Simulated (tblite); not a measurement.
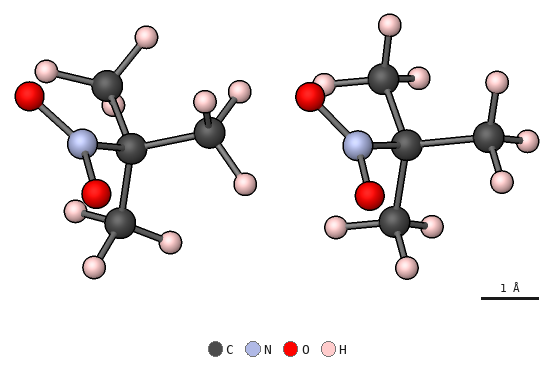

Two geometries of C4H9NO2, drawn at one scale. One is the start of a relaxation, the other its converged end. Style: ball-and-stick. Shown from a free direction.

The calculation used tblite, GFN2-xTB geometry optimisation, gas phase. 

Which of the two is the end point?

Answer. The right one is the relaxed one. The energy falls by 38.9 kcal/mol in 66 geometry steps. The atom that moves furthest after the best rigid fit is an H atom (0.91 Å). By element the largest moves are H 0.91 Å, O 0.26 Å, C 0.12 Å, N 0.05 Å. Among the contacts that change: N–O 1.401 → 1.208 Å, C–C 1.472 → 1.527 Å, N–O 1.253 → 1.205 Å, C–H 1.132 → 1.088 Å. Bond angles that change, for instance: C–C–H 105.1° → 110.7°, H–C–H 103.3° → 108.5°, C–C–N 111.3° → 106.4°. Among other motions, groups turn about C–C by about 40°, C–C by about 40°, C–C by about 35°. The run took 0.27 s on 1 thread of Intel(R) Xeon(R) 6975P-C, with other jobs on the host.
